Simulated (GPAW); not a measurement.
**Ni K-edge XANES of BeNi (Pm-3m)**

What does one-electron theory with a core hole give for the Ni K edge of BeNi (Pm-3m)?

Method: X-ray absorption from dipole matrix elements to empty bands, plane-wave PAW LDA, in GPAW 26.7.0.

### 1. Set-up

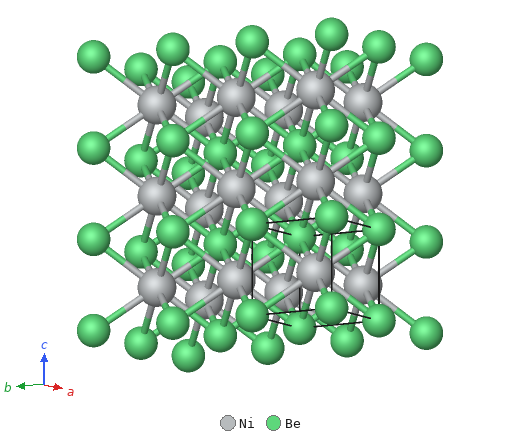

Start, viewed from a free direction; nickel light grey, beryllium green. 2×3×3 cells are drawn. Some periodic images of atoms are drawn too.

Structure file:

```cif
data_structure
_symmetry_space_group_name_H-M 'Pm-3m'
_symmetry_Int_Tables_number 221
_cell_length_a 2.5870
_cell_length_b 2.5870
_cell_length_c 2.5870
_cell_angle_alpha 90.000
_cell_angle_beta 90.000
_cell_angle_gamma 90.000
_cell_volume 17.31
loop_
_atom_site_label
_atom_site_type_symbol
_atom_site_symmetry_multiplicity
_atom_site_Wyckoff_symbol
_atom_site_fract_x
_atom_site_fract_y
_atom_site_fract_z
_atom_site_occupancy
Ni1 Ni 1 b 0.50000 0.50000 0.50000 1
Be1 Be 1 a 0.00000 0.00000 0.00000 1
```

### 2. Ground state of the crystal

The ground state comes first: it tells whether the system has a gap, which decides how the excited electron is treated.

File scf.py:

```python
import numpy as np
from ase import Atoms
from ase.parallel import parprint, paropen
from gpaw import GPAW, PW, FermiDirac, Mixer, MixerDif, setup_paths
from gpaw.test import gen
setup_paths.insert(0, '.')
gen('Ni', name='nch1s', xcname='LDA', corehole=(1, 0, 0), write_xml=True)
from gpaw.mpi import world
world.barrier()

atoms = Atoms('NiBe',
    cell=[[2.58699959, 0, 0],
     [0, 2.58699959, 0],
     [0, 0, 2.58699959]],
    scaled_positions=[[0.5, 0.5, 0.5],
     [0, 0, 0]],
    magmoms=[2.0, 0.0],
    pbc=True)
atoms.calc = calc = GPAW(legacy_gpaw=True, mode=PW(430), xc='LDA', setups={0: 'nch1s'},
    kpts={'size': (9, 9, 9), 'gamma': True}, occupations=FermiDirac(0.05),
    charge=0, mixer=MixerDif(0.05, 8, 50), maxiter=150,
    convergence={'density': 0.0001}, txt='scf.txt')
energy = atoms.get_potential_energy() + calc.get_reference_energy()
ef = calc.get_fermi_level()
out = dict(energy=energy, fermi=ef, forces=atoms.get_forces().tolist(), magmoms=atoms.get_magnetic_moments().tolist())
parprint(f'all-electron energy {energy:.4f} eV, Fermi level {ef:.4f} eV')
ev = np.array([[calc.get_eigenvalues(k, s) for k in range(len(calc.get_ibz_k_points()))] for s in range(calc.get_number_of_spins())])
out['homo'], out['lumo'], out['counts'] = ev[ev < ef].max(), ev[ev > ef].min(), sorted(set((ev < ef).sum((0, 2)).tolist()))
out['filled'] = (ev[:, 0] < ef).sum(1).tolist()
import json
with paropen('out.json', 'w') as f:
    json.dump(out, f)
```

Started as:

```bash
OMP_NUM_THREADS=1 mpirun -n 4 gpaw python scf.py
```

Numbers of over 12 decimals in the logs are rounded to 6 here.

Output:

```text
Input parameters:
  convergence: {density: 0.0001}
  kpts: {gamma: True,
         size: (9, 9, 9)}
  maxiter: 150
  mixer: {backend: pulay,
          beta: 0.05,
          method: difference,
          nmaxold: 8,
          weight: 50}
  mode: {ecut: 430.0,
         name: pw}
  occupations: {fixmagmom: False,
                name: fermi-dirac,
                width: 0.05}
  setups: {0: nch1s}

Initialize ...

[... PAW data sets ...]

Reference energy: -41693.784316  # eV

Spin-polarized calculation.
Initial magnetic moment: 2.000000

[... convergence settings ...]
Symmetries present (total): 48
  [... symmetry matrices ...]

729 k-points: 9 x 9 x 9 Monkhorst-Pack grid
35 k-points in the irreducible part of the Brillouin zone
       k-points in crystal coordinates                weights
   0:     0.00000000    0.00000000    0.00000000          1/729
   1:     0.11111111    0.00000000    0.00000000          6/729
   2:     0.11111111    0.11111111    0.00000000         12/729
   3:     0.11111111    0.11111111    0.11111111          8/729
   4:     0.22222222    0.00000000    0.00000000          6/729
   5:     0.22222222    0.11111111    0.00000000         24/729
   6:     0.22222222    0.11111111    0.11111111         24/729
   7:     0.22222222    0.22222222    0.00000000         12/729
   8:     0.22222222    0.22222222    0.11111111         24/729
   9:     0.22222222    0.22222222    0.22222222          8/729
          ...
  34:     0.44444444    0.44444444    0.44444444          8/729

Wave functions: Plane wave expansion
  Cutoff energy: 430.000 eV
  Number of coefficients (min, max): 337, 365
  Pulay-stress correction: 0.000000 eV/Ang^3 (de/decut=0.000000)
  Using FFTW library
  Wavefunction extrapolation:
    Improved wavefunction reuse through dual PAW basis

Occupation numbers: Fermi-Dirac:
  width: 0.0500  # eV

Eigensolver
   Davidson(niter=2)

Densities:
  Coarse grid: 14*14*14 grid
  Fine grid: 28*28*28 grid
  Total Charge: 0.000000

Density mixing:
  Method: difference
  Backend: pulay
  Linear mixing parameter: 0.05
  old densities: 8
  Width of damping distribution: 1.1
  Damping of long wavelength oscillations: 50

[... Hamiltonian set-up ...]
Number of atoms: 2
Number of atomic orbitals: 16
Number of bands in calculation: 16
Number of valence electrons: 18
Bands to converge: occupied

... initialized

Initializing position-dependent things.

Density initialized from atomic densities
Creating initial wave functions:
  16 bands from LCAO basis set

Positions:
   0 Ni     1.293500    1.293500    1.293500    ( 0.0000,  0.0000,  2.0000)
   1 Be     0.000000    0.000000    0.000000    ( 0.0000,  0.0000,  0.0000)

Unit cell:
           periodic     x           y           z      points  spacing
  1. axis:    yes    2.587000    0.000000    0.000000    14     0.1848
  2. axis:    yes    0.000000    2.587000    0.000000    14     0.1848
  3. axis:    yes    0.000000    0.000000    2.587000    14     0.1848

  Lengths:   2.587000   2.587000   2.587000
  Angles:   90.000000  90.000000  90.000000

Effective grid spacing dv^(1/3) = 0.1848

iter:   1   -12.904838                   +2.0030
iter:   2   -13.345749   -0.87  -1.88    +0.9754
iter:   3   -13.464011   -1.84  -1.89    +0.2284
iter:   4   -13.614238   -2.40  -1.83    +0.2241
iter:   5   -13.614318   -3.53  -2.26    +0.1397
iter:   6   -13.616487c  -4.24  -2.79    +0.0771
iter:   7   -13.616614c  -4.62  -3.11    +0.0363
iter:   8   -13.616542c  -5.52  -3.11    +0.0198
iter:   9   -13.616581c  -5.87  -3.70    -0.0026
iter:  10   -13.616569c  -6.92  -3.71    -0.0028
iter:  11   -13.616567c  -7.52c -4.44c   -0.0021

Converged after 11 iterations.

Dipole moment: (0.000000, -0.000000, 0.000000) |e|*Ang

Total magnetic moment: (0.000000, 0.000000, -0.002139)
Local magnetic moments:
   0 Ni ( 0.000000,  0.000000, -0.002298)
   1 Be ( 0.000000,  0.000000,  0.000000)

Energy contributions relative to reference atoms: (reference = -41693.784316)

Kinetic:         +8.780951
Potential:       -5.007109
External:        +0.000000
XC:             -17.412415
Entropy (-ST):   -0.009347
Local:           +0.026679
SIC:             +0.000000
--------------------------
Free energy:    -13.621241
Extrapolated:   -13.616567

Spin contamination: 0.000169 electrons
Showing only first 2 kpts
                      Up                     Down
 Kpt  Band  Eigenvalues  Occupancy  Eigenvalues  Occupancy
  0     7      7.30154    1.00000      7.29966    1.00000
  0     8      7.30154    1.00000      7.29966    1.00000
  0     9     15.46377    0.00000     15.46377    0.00000
  0    10     15.46377    0.00000     15.46377    0.00000

  1     7      7.14997    1.00000      7.14814    1.00000
  1     8      7.31247    1.00000      7.31059    1.00000
  1     9     14.14820    0.00000     14.14792    0.00000
  1    10     15.86845    0.00000     15.86842    0.00000

Fermi level: 8.71028

No gap
No difference between direct/indirect transitions

Forces in eV/Ang:
  0 Ni    0.00000    0.00000    0.00000
  1 Be   -0.00000   -0.00000   -0.00000
Scalar-relativistic atomic LDA calculation for Ni (Nickel, Z=28)
Core hole in 1s state (1s occupation: 2.0)
600 radial gridpoints.
|------------------------------------------------|
|------------------------------------------------|
[... the atom generator's iteration count ...]

Energy contributions:
-------------------------
Kinetic:    +1537.751258
XC:           -60.699976
Potential:  -2994.820198
-------------------------
Total:      -1517.768916

state      eigenvalue         ekin         rmax
-----------------------------------------------
1s^2.0 :  -301.035028   388.934024        0.035
2s^2.0 :   -35.997604    72.392377        0.205
2p^6.0 :   -31.023259    70.728959        0.165
3s^2.0 :    -4.059448    15.962886        0.640
3p^6.0 :    -2.618967    14.035345        0.646
3d^8.0 :    -0.335915     8.991402        0.627
4s^2.0 :    -0.215280     1.327822        2.220
4p^0.0 :    -0.049170     0.563687        3.144
-----------------------------------------------
(units: Bohr and Hartree)

Generating PAW setup
Kinetic energy of the core from tauc = 1391.507298
Cutoffs:
rc(s)=2.200
rc(p)=2.280
rc(d)=2.150
rc(vbar)=2.220
rc(comp)=2.180
rc(nct)=2.280

Kinetic energy of the core states: 1378.952329
Charge: 0.0
Core electrons: 12.0
Valence electrons: 16.0
Pseudo-core charge: 0.043714
Shape function alpha=2.104
Pseudo-electron charge 4.284307
state    eigenvalue         norm
--------------------------------
4s(2) :    -0.215280     1.060160
*s    :     0.784720
3p(6) :    -2.618967     0.052480
4p(0) :    -0.049170     1.003908
3d(8) :    -0.335915     0.225674
*d    :     0.664085
--------------------------------

Diagonalizing with gridspacing h=0.050

state   all-electron     PAW
-------------------------------
4s:      -0.215280    -0.215531
3p:      -2.618967    -2.619713
3d:      -0.335915    -0.336667
*f:                    0.071842
-------------------------------
all-electron energy -41707.4009 eV, Fermi level 8.7103 eV
```

Elapsed: 9.8 s, on 4 MPI ranks of Arm Neoverse N1, shared host; peak memory 0.17 GiB; 39 s of CPU time.

The mesh shows no gap, so the system is treated as a metal and the core electron is put at the Fermi level (neutral cell).

### 3. Spectrum without a core hole, Ni atom 1

This cheap baseline ignores the attraction of the hole: it shows the absorber's empty states as they are in the ground state. The data set with a hole of occupation 0 only carries the core orbital.

The absorber has 8 Be at 2.24 Å and 6 Ni at 2.59 Å (cube and octahedron, as in bcc, site symmetry m-3m).

File xas.py:

```python
import numpy as np
from ase import Atoms
from ase.parallel import parprint, paropen
from gpaw import GPAW, PW, FermiDirac, Mixer, MixerDif, setup_paths
from gpaw.test import gen
setup_paths.insert(0, '.')
gen('Ni', name='nch1s', xcname='LDA', corehole=(1, 0, 0), write_xml=True)
from gpaw.mpi import world
world.barrier()

atoms = Atoms('NiBe',
    cell=[[2.58699959, 0, 0],
     [0, 2.58699959, 0],
     [0, 0, 2.58699959]],
    scaled_positions=[[0.5, 0.5, 0.5],
     [0, 0, 0]],
    magmoms=[2.0, 0.0],
    pbc=True)
atoms.calc = calc = GPAW(legacy_gpaw=True, mode=PW(430), xc='LDA', setups={0: 'nch1s'},
    kpts={'size': (13, 13, 13), 'gamma': True}, occupations=FermiDirac(0.1),
    charge=0, mixer=MixerDif(0.05, 8, 50), maxiter=150,
    convergence={'density': 0.0001}, txt='scf.txt')
energy = atoms.get_potential_energy() + calc.get_reference_energy()
ef = calc.get_fermi_level()
out = dict(energy=energy, fermi=ef, forces=atoms.get_forces().tolist(), magmoms=atoms.get_magnetic_moments().tolist())
parprint(f'all-electron energy {energy:.4f} eV, Fermi level {ef:.4f} eV')
ev = np.array([[calc.get_eigenvalues(k, s) for k in range(len(calc.get_ibz_k_points()))] for s in range(calc.get_number_of_spins())])
out['homo'], out['lumo'], out['counts'] = ev[ev < ef].max(), ev[ev > ef].min(), sorted(set((ev < ef).sum((0, 2)).tolist()))
out['filled'] = (ev[:, 0] < ef).sum(1).tolist()

from ase.units import Ha
from gpaw.xas import dipole_matrix_elements
nb = int(calc.get_number_of_electrons() / 2) + 19
top = nb
nscf = calc.fixed_density(kpts={'size': (7, 7, 7), 'gamma': True},
    convergence={'eigenstates': 1.0}, txt='nscf.txt')
nscf.diagonalize_full_hamiltonian(nbands=nb)
cell = atoms.cell.array
ops = [cell.T @ U.T @ np.linalg.inv(cell.T) for U in nscf.wfs.kd.symmetry.op_scc]
E = np.arange(-25, 34, 0.1)
fwhm = np.interp(E, [4, 25], [1.44, 3.5])
Y, X, zero, highest = 0, 0, 1e9, 1e9
for spin in range(nscf.get_number_of_spins()):
    wfs = nscf.wfs
    A = dipole_matrix_elements(wfs.setups[0])
    eps = np.zeros((wfs.kd.nibzkpts, nb))
    d = np.zeros((3, A.shape[1], wfs.kd.nibzkpts, nb), complex)
    for kpt in wfs.kpt_u:
        if kpt.s == spin and 0 in kpt.P_ani:
            eps[kpt.k] = kpt.eps_n * Ha
            d[:, :, kpt.k] = (kpt.weight * wfs.nspins / 2) ** 0.5 * np.inner(A, kpt.P_ani[0])
    world.sum(eps)
    world.sum(d)
    T = np.einsum('amkn,bmkn->abkn', d, d.conj()).real
    T = sum(np.einsum('ai,ijkn,bj->abkn', R, T, R) for R in ops) / len(ops)
    empty = eps > ef
    zero, highest = min(zero, eps[empty].min()), min(highest, eps[:, top - 1].min())
    lines = [(eps, T, empty)] if spin == 0 else lines + [(eps, T, empty)]
for eps, T, empty in lines:
    f = np.einsum('aakn->akn', T).reshape(3, -1)
    x = eps.ravel() - zero
    w = np.interp(x, E, fwhm) / 2.35482
    g = np.exp(-0.5 * ((E[:, None] - x) / w) ** 2) / (w * (2 * np.pi) ** 0.5)
    Y = Y + (f * empty.ravel()) @ g.T
    X = X + (f * ~empty.ravel()) @ g.T
out.update(E=E.round(2).tolist(), xas=Y.tolist(), xes=X.tolist(), zero=zero, valid=highest - zero, nk=len(eps), nb=nb)
for i in range(0, len(E), 10):
    parprint(f'{E[i]:7.2f}', *(f'{v:10.3e}' for v in Y[:, i]))
import json
with paropen('out.json', 'w') as f:
    json.dump(out, f)
```

Started as:

```bash
OMP_NUM_THREADS=1 mpirun -n 4 gpaw python xas.py
```

Output:

```text
Input parameters:
  convergence: {density: 0.0001}
  kpts: {gamma: True,
         size: (13, 13, 13)}
  maxiter: 150
  mixer: {backend: pulay,
          beta: 0.05,
          method: difference,
          nmaxold: 8,
          weight: 50}
  mode: {ecut: 430.0,
         name: pw}
  occupations: {fixmagmom: False,
                name: fermi-dirac,
                width: 0.1}
  setups: {0: nch1s}

Initialize ...

[...]
4s:      -0.215280    -0.215531
3p:      -2.618967    -2.619713
3d:      -0.335915    -0.336667
*f:                    0.071842
-------------------------------
all-electron energy -41707.4065 eV, Fermi level 8.6161 eV
 -25.00 7.728e-254 7.728e-254 7.728e-254
 -24.00 4.405e-244 4.405e-244 4.405e-244
 -23.00 1.599e-234 1.599e-234 1.599e-234
 -22.00 3.702e-225 3.702e-225 3.702e-225
[...]
32.00  3.471e-07  3.471e-07  3.471e-07
  33.00  3.320e-07  3.320e-07  3.320e-07
[key lines of the parts left out:]
Converged after 11 iterations.
Dipole moment: (0.000000, 0.000000, 0.000000) |e|*Ang
Free energy:    -13.636851
Fermi level: 8.61614
```

Wall time 18 s (4 MPI ranks); peak memory 0.2 GiB; 71 s of CPU time.

The Ni K spectrum, Ni atom 1, no core hole (energy from the lowest empty level; intensity scaled to a mean of 1 over the first 20 eV):

| E (eV) | intensity |
| --- | --- |
| -2.0 | 0.00 |
| -0.5 | 0.32 |
| 1.0 | 0.71 |
| 2.5 | 0.74 |
| 4.0 | 0.42 |
| 5.5 | 0.80 |
| 7.0 | 0.89 |
| 8.5 | 0.86 |
| 10.0 | 0.88 |
| 11.5 | 0.66 |
| 13.0 | 0.91 |
| 14.5 | 1.11 |
| 16.0 | 1.23 |
| 17.5 | 1.72 |
| 19.0 | 1.93 |
| 20.5 | 2.25 |
| 22.0 | 2.18 |
| 23.5 | 2.04 |
| 25.0 | 1.77 |
| 26.5 | 1.19 |
| 28.0 | 0.80 |
| 29.5 | 0.84 |
| 31.0 | 1.11 |

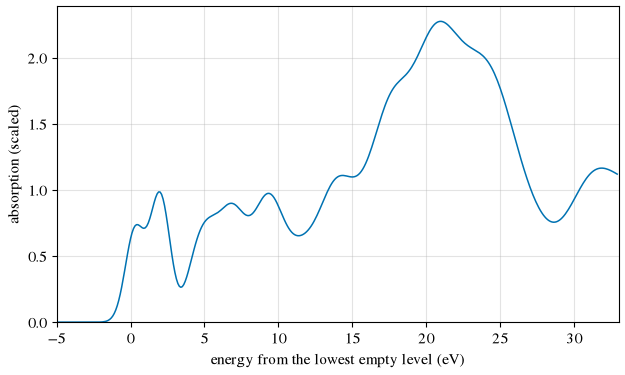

The Ni K edge, Ni atom 1, no core hole: main maxima at 1.9, 9.3 and 21.0 eV.

Main maxima below 30 eV (height): 1.9 eV (0.99), 6.8 eV (0.90), 9.3 eV (0.97) and 21.0 eV (2.28). A K edge sees empty p states, which here mix into the lowest empty bands, so that weight starts at the zero.

The same matrix elements for filled bands give the Ni K emission of Ni atom 1 (ground-state approximation; energy from the lowest empty level, largest value 1):

| E (eV) | emission |
| --- | --- |
| -24.0 | 0.00 |
| -22.5 | 0.00 |
| -21.0 | 0.00 |
| -19.5 | 0.00 |
| -18.0 | 0.00 |
| -16.5 | 0.00 |
| -15.0 | 0.00 |
| -13.5 | 0.00 |
| -12.0 | 0.00 |
| -10.5 | 0.02 |
| -9.0 | 0.12 |
| -7.5 | 0.29 |
| -6.0 | 0.56 |
| -4.5 | 0.99 |
| -3.0 | 0.86 |
| -1.5 | 0.60 |
| 0.0 | 0.11 |
| 1.5 | 0.00 |
| 3.0 | 0.00 |

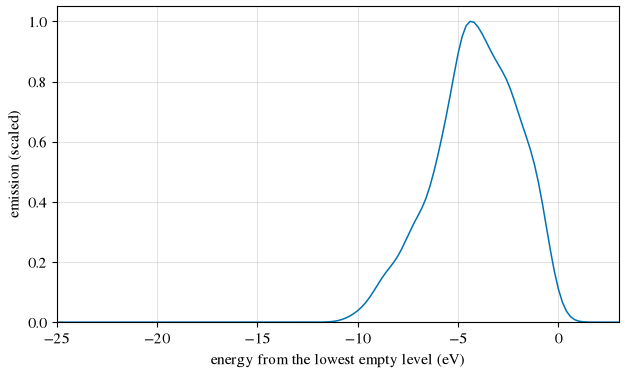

X-ray emission from the filled bands.

Emission maxima: -4.4 eV (1.00).

### 4. Supercell without a hole, the energy reference

The photon energy needs a difference of total energies, so the cell and mesh of the coming hole run are first run without a hole.

scf.py: that of step 2 with these lines changed.

```diff
@@ -10,12 +10,42 @@
 
-atoms = Atoms('NiBe',
-    cell=[[2.58699959, 0, 0],
-     [0, 2.58699959, 0],
-     [0, 0, 2.58699959]],
-    scaled_positions=[[0.5, 0.5, 0.5],
-     [0, 0, 0]],
-    magmoms=[2.0, 0.0],
+atoms = Atoms('Ni16Be16',
+    cell=[[5.17399918, 0, 5.17399918],
+     [0, 5.17399918, 5.17399918],
+     [-5.17399918, 0, 5.17399918]],
+    scaled_positions=[[0.125, 0.25, 0.875],
+     [0.375, 0.25, 0.125],
+     [0.125, 0.25, 0.375],
+     [0.625, 0.25, 0.375],
+     [0.125, 0.75, 0.875],
+     [0.625, 0.25, 0.875],
+     [0.375, 0.25, 0.625],
+     [0.875, 0.25, 0.625],
+     [0.375, 0.75, 0.125],
+     [0.875, 0.25, 0.125],
+     [0.125, 0.75, 0.375],
+     [0.625, 0.75, 0.375],
+     [0.625, 0.75, 0.875],
+     [0.375, 0.75, 0.625],
+     [0.875, 0.75, 0.625],
+     [0.875, 0.75, 0.125],
+     [0, 0, 0],
+     [0.25, 0, 0.25],
+     [0, 0, 0.5],
+     [0.5, 0, 0.5],
+     [0, 0.5, 0],
+     [0.5, 0, 0],
+     [0.25, 0, 0.75],
+     [0.75, 0, 0.75],
+     [0.25, 0.5, 0.25],
+     [0.75, 0, 0.25],
+     [0, 0.5, 0.5],
+     [0.5, 0.5, 0.5],
+     [0.5, 0.5, 0],
+     [0.25, 0.5, 0.75],
+     [0.75, 0.5, 0.75],
+     [0.75, 0.5, 0.25]],
+    magmoms=[2.0, 2.0, 2.0, 2.0, 2.0, 2.0, 2.0, 2.0, 2.0, 2.0, 2.0, 2.0, 2.0, 2.0, 2.0, 2.0, 0.0, 0.0, 0.0, 0.0, 0.0, 0.0, 0.0, 0.0, 0.0, 0.0, 0.0, 0.0, 0.0, 0.0, 0.0, 0.0],
     pbc=True)
 atoms.calc = calc = GPAW(legacy_gpaw=True, mode=PW(430), xc='LDA', setups={0: 'nch1s'},
-    kpts={'size': (9, 9, 9), 'gamma': True}, occupations=FermiDirac(0.05),
+    kpts={'size': (3, 3, 3), 'gamma': True}, occupations=FermiDirac(0.1),
     charge=0, mixer=MixerDif(0.05, 8, 50), maxiter=150,
```

Started as:

```bash
OMP_NUM_THREADS=1 mpirun -n 4 gpaw python scf.py
```

Output:

```text
Input parameters:
  convergence: {density: 0.0001}
  kpts: {gamma: True,
         size: (3, 3, 3)}
  maxiter: 150
  mixer: {backend: pulay,
          beta: 0.05,
          method: difference,
          nmaxold: 8,
          weight: 50}
  mode: {ecut: 430.0,
         name: pw}
  occupations: {fixmagmom: False,
                name: fermi-dirac,
                width: 0.1}
  setups: {0: nch1s}

Initialize ...

[...]
*s    :     0.784720
3p(6) :    -2.618967     0.052480
4p(0) :    -0.049170     1.003908
3d(8) :    -0.335915     0.225674
*d    :     0.664085
--------------------------------

Diagonalizing with gridspacing h=0.050

state   all-electron     PAW
-------------------------------
4s:      -0.215280    -0.215531
3p:      -2.618967    -2.619713
3d:      -0.335915    -0.336667
*f:                    0.071842
-------------------------------
all-electron energy -667318.1735 eV, Fermi level 8.5770 eV
[key lines of the parts left out:]
Converged after 16 iterations.
Dipole moment: (-0.000000, -0.000000, -0.000000) |e|*Ang
Free energy:   -217.918727
Fermi level: 8.57698
```

Wall time 6.2 min (4 MPI ranks); peak memory 0.53 GiB.

Reference energy: -667318.174 eV with the cores included.

(Continued in part 2 of 3.)

[Banner, clock and machine lines of the logs are left out without a mark of their own.]

[Logs are printed without paths, hosts, clocks, repeated set-up lines and the standing remarks that a program may print on its own settings, such as how far it seeks lower states.]

[Hosts, paths, dates, database ids (printed as entryN), source tags and the programs' standing remarks are cut or masked in the printed files.]

[Lists of maxima count a maximum above −3 eV only where it reaches 4 % of the highest in the window and stands out from its surroundings by 2 % of it (1.5 % where it reaches 55 %); shoulders and weaker maxima are passed over, and of the rest the first, up to two pre-edge ones and the few strongest are named.]
